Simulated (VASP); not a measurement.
Geometry relaxation of LuAl$_{3}$N$_{4}$ (part 1 of 8)

The run: geometry relaxation of LuAl$_{3}$N$_{4}$ (I4/mmm, 8 atoms in the cell). Method and program: Kohn-Sham DFT of a periodic cell, PBE, VASP PAW PBE potentials, recommended, no spin polarisation (VASP 6.6.1).

The structure was built on a prototype by a generator; it need not be a known phase. The run did not end well.

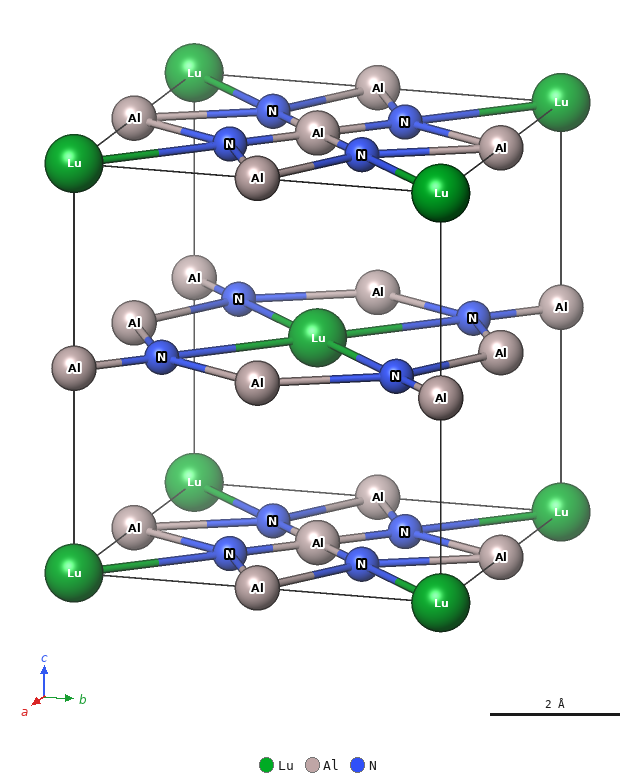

**Figure 1.** The starting structure (ball-and-stick view of the cell 2 times as large as that of the calculation, set on its symmetry axes, seen slightly off an axis).

INCAR
```
PREC     = Normal         # precision mode
ENCUT    = 520            # plane-wave cutoff, eV
EDIFF    = 1E-4           # SCF threshold, eV
ISMEAR   = 0              # smearing method
SIGMA    = 0.15           # smearing width, eV
LREAL    = F              # projectors in reciprocal space
LASPH    = T              # aspherical terms in the spheres
NELM     = 60             # most SCF steps
ALGO     = Fast           # electronic algorithm
ISIF     = 3              # what is computed and relaxed
LWAVE    = F              # write WAVECAR
LCHARG   = F              # write CHGCAR
GGA      = PE             # functional
IBRION   = 2              # ionic algorithm
NSW      = 24             # ionic steps
EDIFFG   = -0.08          # ionic threshold
```

KPOINTS
```
Automatic mesh
0
Gamma
  3 3 3
```

POSCAR
```
LuAl3N4
1.0
   -2.9979807100      2.9979807100      3.2832043000
    2.9979807100     -2.9979807100      3.2832043000
    2.9979807100      2.9979807100     -3.2832043000
Lu Al N
1 3 4
Direct
    0.0000000000      0.0000000000      0.0000000000
    0.5000000000      0.0000000000      0.5000000000
    0.0000000000      0.5000000000      0.5000000000
    0.5000000000      0.5000000000      0.0000000000
    0.3199539400      0.3199539400      0.6399078900
    0.6800460600      0.6800460600      0.3600921100
    0.3199539400      0.6800460600      0.0000000000
    0.6800460600      0.3199539400      0.0000000000
```

Hardware: 4 threads of Intel Xeon (Granite Rapids), 64 GiB of memory available, shared host.

Launched with:
```bash
cat potpaw_PBE.64/Lu/POTCAR potpaw_PBE.64/Al/POTCAR potpaw_PBE.64/N/POTCAR > POTCAR
mpirun -np 4 vasp_std > vasp.out
```

OSZICAR
```
N       E                     dE             d eps       ncg     rms          rms(c)
DAV:   1     0.395814913985E+03    0.39581E+03   -0.23492E+04   560   0.424E+03
DAV:   2     0.868654058523E+01   -0.38713E+03   -0.37262E+03   520   0.667E+02
DAV:   3    -0.543848985403E+02   -0.63071E+02   -0.61686E+02   472   0.147E+02
DAV:   4    -0.586351387986E+02   -0.42502E+01   -0.42152E+01   560   0.391E+01
DAV:   5    -0.588117584134E+02   -0.17662E+00   -0.17652E+00   624   0.711E+00    0.242E+01
RMM:   6    -0.397321539906E+02    0.19080E+02   -0.83889E+01   505   0.344E+01    0.105E+01
RMM:   7    -0.389777401486E+02    0.75441E+00   -0.94082E+00   492   0.175E+01    0.539E+00
RMM:   8    -0.390534204005E+02   -0.75680E-01   -0.43317E+00   546   0.721E+00    0.142E+00
RMM:   9    -0.391240866918E+02   -0.70666E-01   -0.10735E+00   563   0.397E+00    0.531E-01
RMM:  10    -0.391621959659E+02   -0.38109E-01   -0.45777E-01   593   0.196E+00    0.314E-01
RMM:  11    -0.391735981787E+02   -0.11402E-01   -0.14089E-01   591   0.119E+00    0.150E-01
RMM:  12    -0.391834921636E+02   -0.98940E-02   -0.10320E-01   591   0.778E-01    0.540E-02
RMM:  13    -0.391888034444E+02   -0.53113E-02   -0.54437E-02   523   0.547E-01    0.651E-02
RMM:  14    -0.391924049583E+02   -0.36015E-02   -0.37666E-02   486   0.415E-01    0.345E-02
RMM:  15    -0.391942087035E+02   -0.18037E-02   -0.18973E-02   439   0.335E-01    0.318E-02
RMM:  16    -0.391960188386E+02   -0.18101E-02   -0.18658E-02   382   0.265E-01    0.233E-02
RMM:  17    -0.391969590001E+02   -0.94016E-03   -0.94565E-03   419   0.257E-01    0.540E-02
RMM:  18    -0.391979281899E+02   -0.96919E-03   -0.10637E-02   375   0.214E-01    0.383E-02
RMM:  19    -0.391984710486E+02   -0.54286E-03   -0.56782E-03   300   0.152E-01    0.528E-02
RMM:  20    -0.391990374158E+02   -0.56637E-03   -0.56973E-03   253   0.129E-01    0.670E-02
RMM:  21    -0.391993879553E+02   -0.35054E-03   -0.35482E-03   267   0.120E-01    0.816E-02
RMM:  22    -0.391996600957E+02   -0.27214E-03   -0.30286E-03   219   0.102E-01    0.842E-02
RMM:  23    -0.391999130811E+02   -0.25299E-03   -0.27412E-03   253   0.941E-02    0.912E-02
RMM:  24    -0.392000589167E+02   -0.14584E-03   -0.16239E-03   204   0.762E-02    0.956E-02
RMM:  25    -0.392001461878E+02   -0.87271E-04   -0.10967E-03   250   0.801E-02    0.957E-02
RMM:  26    -0.392002403847E+02   -0.94197E-04   -0.10287E-03   221   0.730E-02    0.989E-02
RMM:  27    -0.392002917743E+02   -0.51390E-04   -0.65528E-04   196   0.593E-02
   1 F= -.39200292E+02 E0= -.39168900E+02  d E =-.392003E+02
       N       E                     dE             d eps       ncg     rms          rms(c)
DAV:   1    -0.118856308089E+03   -0.79656E+02   -0.49644E+03   592   0.806E+02    0.126E+02
RMM:   2     0.162641349836E+02    0.13512E+03   -0.10169E+03   638   0.222E+02    0.185E+01
RMM:   3    -0.255277646597E+02   -0.41792E+02   -0.40046E+02   598   0.105E+02    0.244E+01
RMM:   4    -0.379277993024E+02   -0.12400E+02   -0.14477E+02   608   0.556E+01    0.280E+01
RMM:   5    -0.361741700387E+02    0.17536E+01   -0.40153E+01   588   0.289E+01    0.264E+01
RMM:   6    -0.317887046118E+02    0.43855E+01   -0.21591E+01   565   0.180E+01    0.220E+01
RMM:   7    -0.440855522919E+02   -0.12297E+02   -0.17444E+02   644   0.503E+01    0.182E+01
RMM:   8    -0.597810196376E+02   -0.15695E+02   -0.82732E+01   616   0.272E+01    0.286E+01
RMM:   9    -0.654373715222E+02   -0.56564E+01   -0.33506E+01   625   0.155E+01    0.331E+01
RMM:  10    -0.649812811411E+02    0.45609E+00   -0.16033E+01   594   0.929E+00    0.329E+01
RMM:  11    -0.543923230882E+02    0.10589E+02   -0.12439E+01   584   0.101E+01    0.293E+01
RMM:  12    -0.384919635810E+02    0.15900E+02   -0.26953E+02   708   0.597E+01    0.792E+00
RMM:  13    -0.596257871607E+02   -0.21134E+02   -0.14882E+02   692   0.434E+01    0.212E+01
RMM:  14    -0.514847051120E+02    0.81411E+01   -0.21799E+01   654   0.209E+01    0.192E+01
RMM:  15    -0.524506098219E+02   -0.96590E+00   -0.69716E+00   635   0.946E+00    0.202E+01
RMM:  16    -0.523584860591E+02    0.92124E-01   -0.28355E+00   636   0.678E+00    0.201E+01
RMM:  17    -0.472426029188E+02    0.51159E+01   -0.31126E+00   645   0.993E+00    0.172E+01
RMM:  18    -0.360651746393E+02    0.11177E+02   -0.47559E+01   691   0.259E+01    0.522E+00
RMM:  19    -0.362947247580E+02   -0.22955E+00   -0.83964E+00   660   0.106E+01    0.397E+00
RMM:  20    -0.365866050589E+02   -0.29188E+00   -0.27686E+00   639   0.583E+00    0.416E+00
RMM:  21    -0.373950615849E+02   -0.80846E+00   -0.63232E+00   672   0.903E+00    0.668E+00
RMM:  22    -0.371668623569E+02    0.22820E+00   -0.26506E+00   644   0.729E+00    0.539E+00
RMM:  23    -0.374148614836E+02   -0.24800E+00   -0.46110E+00   663   0.831E+00    0.538E+00
RMM:  24    -0.368151768104E+02    0.59968E+00   -0.49618E+00   670   0.130E+01    0.365E+00
RMM:  25    -0.366700076933E+02    0.14517E+00   -0.13138E+00   615   0.604E+00    0.292E+00
RMM:  26    -0.376478307656E+02   -0.97782E+00   -0.59909E+00   667   0.973E+00    0.565E+00
RMM:  27    -0.376534518999E+02   -0.56211E-02   -0.92471E-01   614   0.459E+00    0.576E+00
RMM:  28    -0.383198710790E+02   -0.66642E+00   -0.14114E+00   621   0.454E+00    0.696E+00
RMM:  29    -0.380887794394E+02    0.23109E+00   -0.32813E-01   568   0.311E+00    0.667E+00
RMM:  30    -0.377707897488E+02    0.31799E+00   -0.39061E-01   599   0.320E+00    0.603E+00
RMM:  31    -0.377654204273E+02    0.53693E-02   -0.25310E-01   592   0.245E+00    0.587E+00
RMM:  32    -0.375799548679E+02    0.18547E+00   -0.34757E-01   599   0.289E+00    0.539E+00
RMM:  33    -0.371413093182E+02    0.43865E+00   -0.13767E+00   661   0.444E+00    0.375E+00
RMM:  34    -0.371580491135E+02   -0.16740E-01   -0.46265E-01   623   0.278E+00    0.353E+00
RMM:  35    -0.371081789951E+02    0.49870E-01   -0.61655E-01   598   0.267E+00    0.295E+00
RMM:  36    -0.371506190143E+02   -0.42440E-01   -0.26098E-01   563   0.215E+00    0.291E+00
RMM:  37    -0.371940154239E+02   -0.43396E-01   -0.28107E-01   596   0.237E+00    0.292E+00
RMM:  38    -0.371429260135E+02    0.51089E-01   -0.47173E-01   596   0.221E+00    0.246E+00
RMM:  39    -0.371158583051E+02    0.27068E-01   -0.64630E-01   656   0.268E+00    0.183E+00
RMM:  40    -0.371496711830E+02   -0.33813E-01   -0.50336E-01   589   0.213E+00    0.165E+00
RMM:  41    -0.371656353426E+02   -0.15964E-01   -0.51743E-01   589   0.201E+00    0.127E+00
RMM:  42    -0.371928927174E+02   -0.27257E-01   -0.49654E-01   581   0.191E+00    0.952E-01
RMM:  43    -0.372284877995E+02   -0.35595E-01   -0.44851E-01   564   0.172E+00    0.770E-01
RMM:  44    -0.372652163179E+02   -0.36729E-01   -0.38830E-01   490   0.153E+00    0.740E-01
RMM:  45    -0.373002756561E+02   -0.35059E-01   -0.50819E-01   606   0.176E+00    0.390E-01
RMM:  46    -0.373408851555E+02   -0.40609E-01   -0.45545E-01   569   0.160E+00    0.208E-01
RMM:  47    -0.373840509480E+02   -0.43166E-01   -0.46241E-01   576   0.152E+00    0.776E-02
RMM:  48    -0.374213477328E+02   -0.37297E-01   -0.38854E-01   501   0.137E+00    0.966E-02
RMM:  49    -0.374580167975E+02   -0.36669E-01   -0.38147E-01   432   0.126E+00    0.132E-01
RMM:  50    -0.374899825102E+02   -0.31966E-01   -0.33492E-01   420   0.120E+00    0.134E-01
RMM:  51    -0.375217918701E+02   -0.31809E-01   -0.33158E-01   395   0.113E+00    0.159E-01
RMM:  52    -0.375506727285E+02   -0.28881E-01   -0.30159E-01   377   0.108E+00    0.194E-01
RMM:  53    -0.375781650254E+02   -0.27492E-01   -0.28704E-01   358   0.104E+00    0.226E-01
RMM:  54    -0.376031839115E+02   -0.25019E-01   -0.26307E-01   347   0.101E+00    0.259E-01
RMM:  55    -0.376265558310E+02   -0.23372E-01   -0.24528E-01   312   0.968E-01    0.292E-01
RMM:  56    -0.376476836141E+02   -0.21128E-01   -0.22281E-01   326   0.945E-01    0.325E-01
RMM:  57    -0.376673829745E+02   -0.19699E-01   -0.21080E-01   362   0.923E-01    0.355E-01
RMM:  58    -0.376850433138E+02   -0.17660E-01   -0.18857E-01   332   0.893E-01    0.384E-01
RMM:  59    -0.377018892341E+02   -0.16846E-01   -0.18021E-01   326   0.872E-01    0.411E-01
RMM:  60    -0.377170159404E+02   -0.15127E-01   -0.16381E-01   334   0.851E-01
   2 F= -.37717016E+02 E0= -.37700851E+02  d E =0.148328E+01
       N       E                     dE             d eps       ncg     rms          rms(c)
DAV:   1    -0.402623855758E+02   -0.25605E+01   -0.17655E+02   536   0.148E+02    0.647E+00
RMM:   2    -0.410066835445E+02   -0.74430E+00   -0.18803E+01   524   0.313E+01    0.267E+00
RMM:   3    -0.413068038729E+02   -0.30012E+00   -0.54601E+00   566   0.137E+01    0.204E+00
RMM:   4    -0.414453704512E+02   -0.13857E+00   -0.17004E+00   618   0.584E+00    0.128E+00
RMM:   5    -0.415543946811E+02   -0.10902E+00   -0.11419E+00   592   0.444E+00    0.640E-01
RMM:   6    -0.416793466165E+02   -0.12495E+00   -0.85341E-01   652   0.300E+00    0.363E-01
RMM:   7    -0.417721758265E+02   -0.92829E-01   -0.60846E-01   660   0.217E+00    0.344E-01
RMM:   8    -0.418318895294E+02   -0.59714E-01   -0.41333E-01   598   0.223E+00    0.380E-01
RMM:   9    -0.418617652963E+02   -0.29876E-01   -0.24009E-01   596   0.146E+00    0.184E-01
RMM:  10    -0.418870872452E+02   -0.25322E-01   -0.19364E-01   576   0.130E+00    0.158E-01
RMM:  11    -0.419027914461E+02   -0.15704E-01   -0.12006E-01   547   0.978E-01    0.905E-02
RMM:  12    -0.419144575127E+02   -0.11666E-01   -0.89835E-02   564   0.847E-01    0.480E-02
RMM:  13    -0.419229442103E+02   -0.84867E-02   -0.64478E-02   531   0.734E-01    0.408E-02
RMM:  14    -0.419298701526E+02   -0.69259E-02   -0.54360E-02   441   0.619E-01    0.313E-02
RMM:  15    -0.419353607449E+02   -0.54906E-02   -0.43018E-02   433   0.549E-01    0.479E-02
RMM:  16    -0.419400480244E+02   -0.46873E-02   -0.38741E-02   438   0.508E-01    0.399E-02
RMM:  17    -0.419439324636E+02   -0.38844E-02   -0.31658E-02   401   0.463E-01    0.467E-02
RMM:  18    -0.419475054903E+02   -0.35730E-02   -0.30189E-02   389   0.441E-01    0.524E-02
RMM:  19    -0.419505235028E+02   -0.30180E-02   -0.25298E-02   371   0.405E-01    0.620E-02
RMM:  20    -0.419534040058E+02   -0.28805E-02   -0.24984E-02   369   0.387E-01    0.695E-02
RMM:  21    -0.419558957487E+02   -0.24917E-02   -0.21507E-02   377   0.368E-01    0.766E-02
RMM:  22    -0.419583495491E+02   -0.24538E-02   -0.21648E-02   348   0.354E-01    0.862E-02
RMM:  23    -0.419605074141E+02   -0.21579E-02   -0.19029E-02   350   0.340E-01    0.935E-02
RMM:  24    -0.419626796014E+02   -0.21722E-02   -0.19635E-02   345   0.334E-01    0.101E-01
RMM:  25    -0.419646176816E+02   -0.19381E-02   -0.17502E-02   329   0.318E-01    0.107E-01
RMM:  26    -0.419665880078E+02   -0.19703E-02   -0.17941E-02   323   0.312E-01    0.116E-01
RMM:  27    -0.419683507176E+02   -0.17627E-02   -0.16196E-02   339   0.302E-01    0.122E-01
RMM:  28    -0.419701033443E+02   -0.17526E-02   -0.16358E-02   325   0.299E-01    0.127E-01
RMM:  29    -0.419716806453E+02   -0.15773E-02   -0.14713E-02   328   0.292E-01    0.131E-01
RMM:  30    -0.419732590435E+02   -0.15784E-02   -0.14771E-02   300   0.284E-01    0.137E-01
RMM:  31    -0.419747049536E+02   -0.14459E-02   -0.13517E-02   303   0.278E-01    0.142E-01
RMM:  32    -0.419761562975E+02   -0.14513E-02   -0.13754E-02   299   0.280E-01    0.147E-01
RMM:  33    -0.419774794794E+02   -0.13232E-02   -0.12553E-02   286   0.271E-01    0.151E-01
RMM:  34    -0.419788132269E+02   -0.13337E-02   -0.12801E-02   296   0.280E-01    0.155E-01
RMM:  35    -0.419800584594E+02   -0.12452E-02   -0.11946E-02   289   0.271E-01    0.158E-01
RMM:  36    -0.419813238684E+02   -0.12654E-02   -0.12220E-02   300   0.272E-01    0.163E-01
RMM:  37    -0.419824942625E+02   -0.11704E-02   -0.11331E-02   279   0.265E-01    0.166E-01
RMM:  38    -0.419836826033E+02   -0.11883E-02   -0.11590E-02   287   0.259E-01    0.170E-01
RMM:  39    -0.419848086635E+02   -0.11261E-02   -0.10950E-02   267   0.256E-01    0.173E-01
RMM:  40    -0.419859276987E+02   -0.11190E-02   -0.11188E-02   288   0.256E-01    0.174E-01
RMM:  41    -0.419870093738E+02   -0.10817E-02   -0.10645E-02   278   0.262E-01    0.177E-01
RMM:  42    -0.419880990705E+02   -0.10897E-02   -0.10927E-02   277   0.256E-01    0.179E-01
RMM:  43    -0.419891524657E+02   -0.10534E-02   -0.10447E-02   279   0.254E-01    0.182E-01
RMM:  44    -0.419902186891E+02   -0.10662E-02   -0.10739E-02   270   0.253E-01    0.184E-01
RMM:  45    -0.419912263666E+02   -0.10077E-02   -0.10280E-02   291   0.259E-01    0.184E-01
RMM:  46    -0.419922683977E+02   -0.10420E-02   -0.10564E-02   260   0.255E-01    0.186E-01
RMM:  47    -0.419932295551E+02   -0.96116E-03   -0.10249E-02   299   0.258E-01    0.183E-01
RMM:  48    -0.419942717339E+02   -0.10422E-02   -0.10663E-02   290   0.257E-01    0.185E-01
RMM:  49    -0.419952783106E+02   -0.10066E-02   -0.10178E-02   260   0.248E-01    0.187E-01
RMM:  50    -0.419963048464E+02   -0.10265E-02   -0.10558E-02   244   0.253E-01    0.189E-01
RMM:  51    -0.419972903911E+02   -0.98554E-03   -0.10299E-02   274   0.258E-01    0.189E-01
RMM:  52    -0.419983185478E+02   -0.10282E-02   -0.10785E-02   291   0.260E-01    0.187E-01
RMM:  53    -0.419993216063E+02   -0.10031E-02   -0.10391E-02   270   0.252E-01    0.188E-01
RMM:  54    -0.420003640680E+02   -0.10425E-02   -0.10866E-02   256   0.258E-01    0.189E-01
RMM:  55    -0.420013757293E+02   -0.10117E-02   -0.10672E-02   273   0.254E-01    0.189E-01
RMM:  56    -0.420024509497E+02   -0.10752E-02   -0.11101E-02   268   0.257E-01    0.191E-01
RMM:  57    -0.420035759286E+02   -0.11250E-02   -0.10766E-02   293   0.257E-01    0.205E-01
RMM:  58    -0.420045731862E+02   -0.99726E-03   -0.11444E-02   343   0.263E-01    0.198E-01
RMM:  59    -0.420056015660E+02   -0.10284E-02   -0.11171E-02   284   0.259E-01    0.195E-01
RMM:  60    -0.420066890801E+02   -0.10875E-02   -0.11734E-02   254   0.254E-01
   3 F= -.42006689E+02 E0= -.41990723E+02  d E =-.280640E+01
       N       E                     dE             d eps       ncg     rms          rms(c)
DAV:   1    -0.451497793185E+02   -0.31442E+01   -0.32840E+02   520   0.204E+02    0.108E+01
RMM:   2    -0.449202629600E+02    0.22952E+00   -0.23599E+01   506   0.407E+01    0.405E+00
RMM:   3    -0.449194997563E+02    0.76320E-03   -0.57758E+00   562   0.164E+01    0.265E+00
RMM:   4    -0.448837413724E+02    0.35758E-01   -0.11982E+00   607   0.589E+00    0.166E+00
RMM:   5    -0.448985998994E+02   -0.14859E-01   -0.69920E-01   609   0.392E+00    0.688E-01
RMM:   6    -0.449372981081E+02   -0.38698E-01   -0.40961E-01   598   0.266E+00    0.588E-01
RMM:   7    -0.449590769520E+02   -0.21779E-01   -0.21348E-01   641   0.157E+00    0.449E-01
RMM:   8    -0.449755841513E+02   -0.16507E-01   -0.17728E-01   619   0.132E+00    0.164E-01
RMM:   9    -0.449898547070E+02   -0.14271E-01   -0.13026E-01   635   0.106E+00    0.755E-02
RMM:  10    -0.450014847730E+02   -0.11630E-01   -0.10803E-01   569   0.831E-01    0.715E-02
RMM:  11    -0.450115318778E+02   -0.10047E-01   -0.93571E-02   534   0.721E-01    0.481E-02
RMM:  12    -0.450202719305E+02   -0.87401E-02   -0.81232E-02   486   0.623E-01    0.711E-02
RMM:  13    -0.450286530328E+02   -0.83811E-02   -0.77135E-02   519   0.574E-01    0.171E-01
RMM:  14    -0.450352878035E+02   -0.66348E-02   -0.63785E-02   451   0.524E-01    0.125E-01
RMM:  15    -0.450416572368E+02   -0.63694E-02   -0.61151E-02   405   0.463E-01    0.103E-01
RMM:  16    -0.450473849353E+02   -0.57277E-02   -0.52597E-02   403   0.421E-01    0.115E-01
RMM:  17    -0.450536119523E+02   -0.62270E-02   -0.53606E-02   389   0.385E-01    0.146E-01
RMM:  18    -0.450633862946E+02   -0.97743E-02   -0.58800E-02   423   0.370E-01    0.154E-01
RMM:  19    -0.450757560579E+02   -0.12370E-01   -0.93524E-02   382   0.359E-01    0.163E-01
RMM:  20    -0.450844457003E+02   -0.86896E-02   -0.71103E-02   382   0.345E-01    0.163E-01
RMM:  21    -0.450910758130E+02   -0.66301E-02   -0.57984E-02   364   0.318E-01    0.167E-01
RMM:  22    -0.450961626459E+02   -0.50868E-02   -0.45338E-02   370   0.301E-01    0.168E-01
RMM:  23    -0.451005833628E+02   -0.44207E-02   -0.40254E-02   359   0.280E-01    0.173E-01
RMM:  24    -0.451041502840E+02   -0.35669E-02   -0.32590E-02   345   0.268E-01    0.177E-01
RMM:  25    -0.451073863058E+02   -0.32360E-02   -0.30012E-02   356   0.254E-01    0.182E-01
RMM:  26    -0.451100483815E+02   -0.26621E-02   -0.24885E-02   363   0.240E-01    0.181E-01
RMM:  27    -0.451125092394E+02   -0.24609E-02   -0.23164E-02   331   0.226E-01    0.186E-01
RMM:  28    -0.451145884404E+02   -0.20792E-02   -0.19658E-02   352   0.222E-01    0.188E-01
RMM:  29    -0.451164612122E+02   -0.18728E-02   -0.18295E-02   337   0.208E-01    0.182E-01
RMM:  30    -0.451180741390E+02   -0.16129E-02   -0.15956E-02   374   0.209E-01    0.176E-01
RMM:  31    -0.451196031803E+02   -0.15290E-02   -0.15027E-02   335   0.194E-01    0.172E-01
RMM:  32    -0.451209526175E+02   -0.13494E-02   -0.13109E-02   308   0.188E-01    0.174E-01
RMM:  33    -0.451222050202E+02   -0.12524E-02   -0.12325E-02   308   0.181E-01    0.172E-01
RMM:  34    -0.451233129359E+02   -0.11079E-02   -0.10821E-02   294   0.179E-01    0.174E-01
RMM:  35    -0.451244166944E+02   -0.11038E-02   -0.10440E-02   307   0.175E-01    0.180E-01
RMM:  36    -0.451252848122E+02   -0.86812E-03   -0.90072E-03   308   0.167E-01    0.174E-01
RMM:  37    -0.451261475036E+02   -0.86269E-03   -0.85563E-03   290   0.164E-01    0.174E-01
RMM:  38    -0.451269330523E+02   -0.78555E-03   -0.75874E-03   268   0.160E-01    0.177E-01
RMM:  39    -0.451276027026E+02   -0.66965E-03   -0.72432E-03   344   0.166E-01    0.167E-01
RMM:  40    -0.451282325340E+02   -0.62983E-03   -0.63360E-03   289   0.153E-01    0.166E-01
RMM:  41    -0.451288343705E+02   -0.60184E-03   -0.60687E-03   293   0.153E-01    0.165E-01
RMM:  42    -0.451293828247E+02   -0.54845E-03   -0.53913E-03   272   0.148E-01    0.167E-01
```

Cost: the PBE cell relaxation behind this (8 atoms in its input) lasted 5.4 min of wall time on 4 MPI ranks of Intel Xeon 6975P-C (Granite Rapids). The machine was shared with other jobs.
